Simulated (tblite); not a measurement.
**Molecular dynamics of C₂H₉AlBrN**

- system: C₂H₉AlBrN, SMILES C[CH2][AlH-]([NH3+])[Br]
- method: GFN1-xTB, R-SCC (tblite 0.8.0)

The geometry comes from this level: GFN2-xTB.

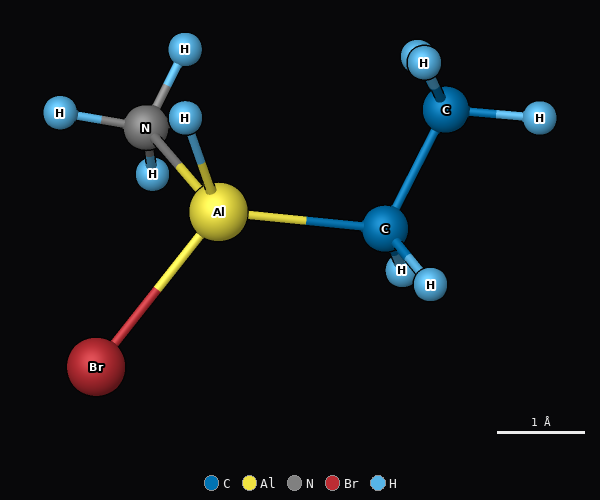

*The starting structure (ball-and-stick view, seen at a tilt). Sticks mark near contacts.*

Bond lengths as drawn: Al–Br 2.28 Å, Al–C 2.00 Å, Al–H 1.55 Å, Al–N 2.10 Å, C–C 1.54 Å, C–H 1.09 to 1.10 Å and H–N 1.02 Å.

Input file (run.py):
```python
# GFN1-xTB molecular dynamics with ASE
import json
import numpy as np
from ase import Atoms
from tblite.ase import TBLite
from ase.units import Debye
from ase import units
from ase.md.velocitydistribution import MaxwellBoltzmannDistribution, Stationary, ZeroRotation
from ase.md.verlet import VelocityVerlet

system = Atoms(
    symbols=["C", "C", "Al", "N", "Br", "H", "H", "H", "H", "H", "H", "H", "H", "H"],
    positions=[
        [-1.344330, 0.869160, 1.003800],
        [-0.563080, 1.163250, -0.289490],
        [1.204720, 0.224000, -0.260730],
        [0.654590, -1.788230, -0.488210],
        [2.641780, 0.336700, -2.022490],
        [-1.721900, -0.153990, 1.007590],
        [-2.196060, 1.539290, 1.124080],
        [-0.697090, 0.985710, 1.873260],
        [-0.403790, 2.253050, -0.338320],
        [-1.218690, 0.953740, -1.148600],
        [1.930050, 0.045060, 1.093240],
        [0.170170, -1.977910, -1.365360],
        [0.052070, -2.079500, 0.277210],
        [1.491560, -2.370320, -0.465960],
    ],
)
start = system.get_positions()

system.calc = TBLite(method="GFN1-xTB", verbosity=0)
MaxwellBoltzmannDistribution(system, temperature_K=300, rng=np.random.default_rng(952))
Stationary(system)
ZeroRotation(system)
dyn = VelocityVerlet(system, timestep=0.5 * units.fs, trajectory="md.traj", logfile="-", loginterval=6)
dyn.run(120)
print(f"Energy: {system.get_potential_energy():.6f} eV")
print(f"Dipole: {np.linalg.norm(system.get_dipole_moment()) / Debye:.4f} D")
for a, q in zip(system, system.get_charges()):
    print(f"{a.symbol}{a.index + 1} {q:+.4f}")
print("Final positions (angstrom):")
for a in system:
    print(f"{a.symbol:<2} {a.x:12.6f} {a.y:12.6f} {a.z:12.6f}")
json.dump(dict(energy=system.get_potential_energy(), forces=system.get_forces().tolist(), dipole=system.get_dipole_moment().tolist(), charges=system.get_charges().tolist(),
               symbols=system.get_chemical_symbols(), start=start.tolist(), final=system.positions.tolist()), open("results.json", "w"))
```

Hardware: 1 thread of AMD EPYC (Zen 3), 64 GiB of memory available, shared host.

Run as:
```bash
python run.py
```

Log:
```
Time[ps]      Etot[eV]     Epot[eV]     Ekin[eV]    T[K]
0.0000        -477.0700    -477.5469       0.4769   263.5
0.0030        -477.0674    -477.3509       0.2835   156.6
0.0060        -477.0694    -477.3606       0.2912   160.9
0.0090        -477.0676    -477.2769       0.2093   115.7
0.0120        -477.0690    -477.3720       0.3031   167.5
0.0150        -477.0684    -477.2939       0.2255   124.6
0.0180        -477.0688    -477.2990       0.2302   127.2
0.0210        -477.0687    -477.3296       0.2609   144.2
0.0240        -477.0689    -477.3709       0.3021   166.9
0.0270        -477.0681    -477.3189       0.2508   138.6
0.0300        -477.0688    -477.3349       0.2661   147.1
0.0330        -477.0694    -477.3968       0.3274   180.9
0.0360        -477.0679    -477.3324       0.2645   146.2
0.0390        -477.0695    -477.3936       0.3242   179.1
0.0420        -477.0673    -477.2748       0.2075   114.6
0.0450        -477.0695    -477.3525       0.2830   156.4
0.0480        -477.0680    -477.2537       0.1857   102.6
0.0510        -477.0692    -477.3176       0.2484   137.3
0.0540        -477.0684    -477.2719       0.2035   112.4
0.0570        -477.0686    -477.2636       0.1950   107.8
0.0600        -477.0682    -477.2096       0.1414    78.1
Energy: -477.209597 eV
Dipole: 6.0543 D
C1 -0.0531
C2 -0.1684
Al3 +0.2157
N4 -0.4536
Br5 -0.1589
H6 +0.0133
H7 +0.0133
H8 +0.0265
H9 +0.0308
H10 +0.0207
H11 -0.1443
H12 +0.2189
H13 +0.2225
H14 +0.2166
Final positions (angstrom):
C     -1.534021     1.019705     1.058228
C     -0.613092     1.287486    -0.172116
Al     1.127686     0.165134    -0.213014
N      0.739113    -1.977193    -0.484490
Br     2.689957     0.345050    -2.066977
H     -1.978537    -0.019818     1.064360
H     -2.408598     1.767269     1.131095
H     -0.886861     1.142504     1.941153
H     -0.417404     2.389059    -0.168752
H     -1.228930     1.120282    -1.075046
H      1.773616     0.006287     1.146465
H      0.102077    -2.322868    -1.169275
H      0.736681    -2.642197     0.253608
H      1.638984    -1.980039    -0.916103
```

Trajectory as extended XYZ (Å, eV, eV/Å), 7 of the 21 frames kept, from step=0 to step=120:
```
14
Properties=species:S:1:pos:R:3:forces:R:3 step=0 time_fs=0.0 energy=-477.54687 temperature=263.5
C    -1.3443    0.8692    1.0038    0.0338  -0.0007  -0.1237
C    -0.5631    1.1632   -0.2895    0.0276   0.1507  -0.0153
Al    1.2047    0.2240   -0.2607   -0.4930  -0.0553   0.5147
N     0.6546   -1.7882   -0.4882   -0.0950  -0.2853  -0.0757
Br    2.6418    0.3367   -2.0225    0.4821   0.1778  -0.7171
H    -1.7219   -0.1540    1.0076   -0.0435  -0.1360   0.0034
H    -2.1961    1.5393    1.1241   -0.0903   0.1003  -0.0347
H    -0.6971    0.9857    1.8733    0.0512   0.0310   0.1799
H    -0.4038    2.2530   -0.3383    0.0200   0.0112   0.0332
H    -1.2187    0.9537   -1.1486    0.0638  -0.1136  -0.0354
H     1.9301    0.0451    1.0932    0.0927   0.0259   0.1697
H     0.1702   -1.9779   -1.3654    0.1791  -0.0297   0.3993
H     0.0521   -2.0795    0.2772    0.1678  -0.0415  -0.2838
H     1.4916   -2.3703   -0.4660   -0.3964   0.1652  -0.0145
14
Properties=species:S:1:pos:R:3:forces:R:3 step=18 time_fs=9.0 energy=-477.27687 temperature=115.7
C    -1.3903    0.9001    1.0331    2.8331  -0.5469   0.0012
C    -0.5543    1.1726   -0.2481   -0.5289  -0.1820   0.1880
Al    1.1940    0.2193   -0.3128   -0.7209  -0.0678   1.6281
N     0.7105   -1.7945   -0.5159   -0.3471  -0.9154   0.2334
Br    2.6418    0.3314   -2.0140    0.9819   0.2821  -1.2866
H    -1.7139   -0.1082    0.9500   -0.6978  -0.9431   0.2374
H    -2.1702    1.5768    1.0702   -1.8001   1.2664   0.2244
H    -0.7762    0.9861    1.9508   -0.2212   0.0292  -0.2545
H    -0.3524    2.2405   -0.2831    0.0900   0.5075  -0.0336
H    -1.3128    1.0041   -1.0225    0.3191  -0.0424  -0.5470
H     1.8818    0.1572    1.1389   -0.0326  -0.0854  -0.3243
H     0.1194   -2.0588   -1.3150    0.4185   0.1597   0.5760
H     0.1748   -2.0000    0.3357    0.2351   0.0348  -0.5562
H     1.5047   -2.4482   -0.5032   -0.5290   0.5034  -0.0863
14
Properties=species:S:1:pos:R:3:forces:R:3 step=42 time_fs=21.0 energy=-477.32961 temperature=144.2
C    -1.4230    0.9268    1.0548    0.7711   0.0265   0.0683
C    -0.5757    1.2010   -0.1992    0.4559  -0.4658  -0.1583
Al    1.1489    0.2108   -0.3201   -0.0919   0.0486   0.9562
N     0.7604   -1.8254   -0.5330   -0.2732   0.4390   0.0664
Br    2.6554    0.3286   -2.0210    0.4782   0.2851  -0.8161
H    -1.8896   -0.0314    1.0906   -0.0752  -1.1184  -0.2236
H    -2.2309    1.6002    1.1072   -1.1251   1.2324  -0.0254
H    -0.8769    1.0473    1.9997    0.2780  -0.0284  -0.2487
H    -0.3170    2.2579   -0.1957    0.0551   0.4563   0.0637
H    -1.1206    1.0640   -1.1374   -0.5584  -0.0645   0.0581
H     1.8977    0.1869    1.0604    0.1177  -0.1946   0.0928
H     0.1037   -2.1188   -1.2280   -0.2545  -0.0997  -0.3532
H     0.3319   -1.9886    0.3516   -0.3298  -0.2262   0.6168
H     1.5410   -2.4413   -0.5845    0.5519  -0.2901  -0.0972
14
Properties=species:S:1:pos:R:3:forces:R:3 step=60 time_fs=30.0 energy=-477.33491 temperature=147.1
C    -1.4851    0.9538    1.0664    3.2600  -0.3114  -0.1493
C    -0.5786    1.2190   -0.1820   -0.9452  -0.2247  -0.0672
Al    1.1105    0.2048   -0.2923    1.0421  -0.2041   0.4539
N     0.7750   -1.8560   -0.5272   -0.2173   0.2759   0.0339
Br    2.6715    0.3297   -2.0359   -0.2447   0.2303  -0.0767
H    -1.8318   -0.0544    1.0783   -0.5982  -0.6444   0.0345
H    -2.2224    1.6869    1.1135   -1.5195   0.9884   0.1230
H    -0.7868    1.0868    1.9233   -0.6419  -0.1276  -0.0453
H    -0.3361    2.2800   -0.1115    0.1884   0.3185  -0.1906
H    -1.2091    1.1149   -1.0839    0.1098   0.0510   0.0197
H     1.9964    0.0579    1.0647   -0.3366   0.0136  -0.2469
H     0.1034   -2.1513   -1.2186   -0.0265  -0.1028   0.0075
H     0.4317   -2.1054    0.3825   -0.2106  -0.2208   0.2149
H     1.6208   -2.3813   -0.6672    0.1402  -0.0418  -0.1115
14
Properties=species:S:1:pos:R:3:forces:R:3 step=78 time_fs=39.0 energy=-477.39364 temperature=179.1
C    -1.4762    0.9849    1.0600   -0.9876  -0.3384   1.0451
C    -0.6214    1.2416   -0.1678    0.2019   0.4526  -0.5820
Al    1.0972    0.1941   -0.2541    0.4946  -0.0651  -0.7989
N     0.7763   -1.8844   -0.5090   -0.5979  -0.4923  -0.3101
Br    2.6853    0.3331   -2.0518   -0.6962   0.1517   0.4560
H    -1.9405   -0.0280    1.0497    0.4810   0.3455  -0.0286
H    -2.3611    1.6646    1.1298    0.6875  -0.1018  -0.1581
H    -0.9125    1.0844    2.0175   -0.2309  -0.0658  -0.5855
H    -0.2926    2.3078   -0.1444   -0.1526  -0.2972   0.0334
H    -1.2885    1.1859   -1.0514    0.2817  -0.0963   0.0824
H     1.9255   -0.0732    0.9873    0.2131   0.0910   0.5940
H     0.1066   -2.2350   -1.1954    0.2427   0.2264   0.1486
H     0.4964   -2.3241    0.3633    0.2508   0.0945  -0.1028
H     1.6733   -2.2748   -0.7858   -0.1880   0.0951   0.2064
14
Properties=species:S:1:pos:R:3:forces:R:3 step=102 time_fs=51.0 energy=-477.31758 temperature=137.3
C    -1.5161    1.0051    1.0799    0.8974  -0.0112  -0.2032
C    -0.6451    1.2834   -0.1768    0.6743  -0.3096   0.1951
Al    1.1067    0.1759   -0.2256    0.4483   0.0831  -0.0983
N     0.7516   -1.9424   -0.4907    0.0209   1.0935   0.0546
Br    2.6934    0.3397   -2.0657   -0.8481   0.0241   0.8387
H    -1.8922   -0.0188    1.0004   -0.2575   0.1388   0.2044
H    -2.3169    1.7380    1.0675   -0.3491  -0.0798   0.2335
H    -0.9569    1.0969    2.0477   -0.2922  -0.0205  -0.8094
H    -0.3137    2.3395   -0.1554   -0.1917  -0.1631  -0.0592
H    -1.2674    1.1557   -1.0822    0.1421   0.0650   0.2365
H     1.8698   -0.0969    1.1938   -0.1515   0.1591  -0.4337
H     0.1331   -2.2670   -1.1918   -0.6542  -0.3285  -0.5849
H     0.6871   -2.5420    0.2935   -0.2360  -0.4953   0.7839
H     1.6702   -2.0678   -0.8486    0.7973  -0.1557  -0.3581
14
Properties=species:S:1:pos:R:3:forces:R:3 step=120 time_fs=60.0 energy=-477.20960 temperature=78.1
C    -1.5340    1.0197    1.0582   -0.4647   0.1301  -0.0053
C    -0.6131    1.2875   -0.1721   -0.5929  -0.0039  -0.1773
Al    1.1277    0.1651   -0.2130   -0.1488   0.4338  -0.8039
N     0.7391   -1.9772   -0.4845   -0.2817   1.0000  -0.0690
Br    2.6900    0.3451   -2.0670   -0.8622  -0.0271   0.8938
H    -1.9785   -0.0198    1.0644    0.5087   0.9809  -0.0542
H    -2.4086    1.7673    1.1311    1.2889  -0.9830  -0.2094
H    -0.8869    1.1425    1.9411   -0.4837  -0.1143   0.1075
H    -0.4174    2.3891   -0.1688    0.1439  -0.5780  -0.0445
H    -1.2289    1.1203   -1.0751    0.1308   0.0487  -0.0291
H     1.7736    0.0063    1.1465    0.4538  -0.1492   0.4148
H     0.1021   -2.3229   -1.1693   -0.4502  -0.0981  -0.4457
H     0.7367   -2.6422    0.2536    0.1135  -0.3676   0.6376
H     1.6390   -1.9800   -0.9161    0.6445  -0.2724  -0.2154
```

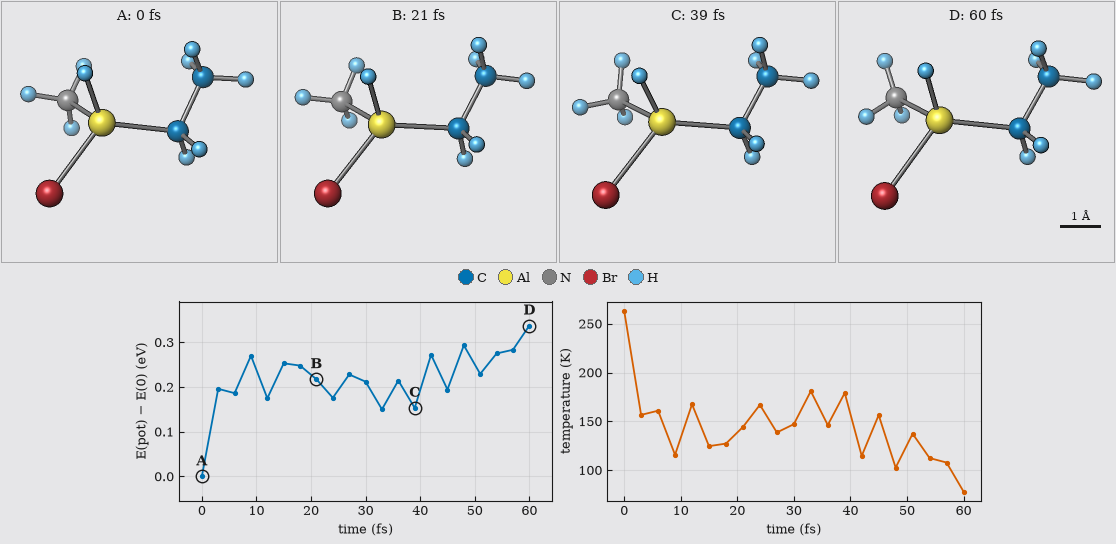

*Frames of the molecular dynamics (ball-and-stick, seen at a tilt) above the curves, on which the letters mark them.*

The trajectory kept here has 21 frames over 60 fs. The temperature starts at 264 K, ranges from 78 to 264 K and averages 133 K over the second half. The potential energy ends 0.337 eV above its first value. After an unweighted best fit of the last frame on the first, the root-mean-square displacement is 0.36 Å, and H13 has moved furthest (0.88 Å).

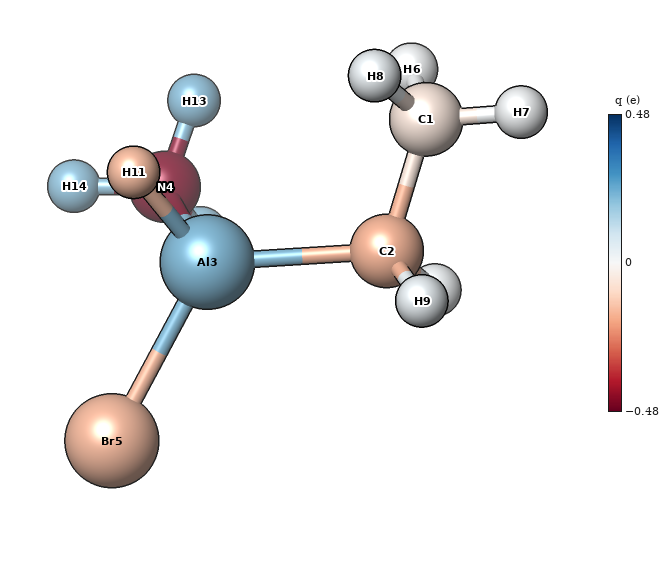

*Mulliken charges, as the colour of each atom (ball-and-stick view, seen at a tilt; atoms are numbered from 1 in the order of the input).*

By element: C −0.17 to −0.05, Al +0.22, N −0.45, Br −0.16 and H −0.14 to +0.22 e.

Results in brief:

```json
{"quantity": "outcome", "value": "finished"}
{"quantity": "mean temperature over the second half", "value": "133 K"}
{"quantity": "trajectory", "value": "21 frames kept, 60 fs"}
{"quantity": "potential energy (last step)", "value": "−17.537129 hartree"}
{"quantity": "largest force (last step)", "value": "1.634 eV/Å"}
{"quantity": "dipole moment (last step)", "value": "6.05 D"}
{"quantity": "wall time", "value": "1.6 s"}
{"quantity": "peak memory", "value": "0.11 GiB"}
```

Settings chosen away from the usual ones: time_step. So short a trajectory is not equilibrated.
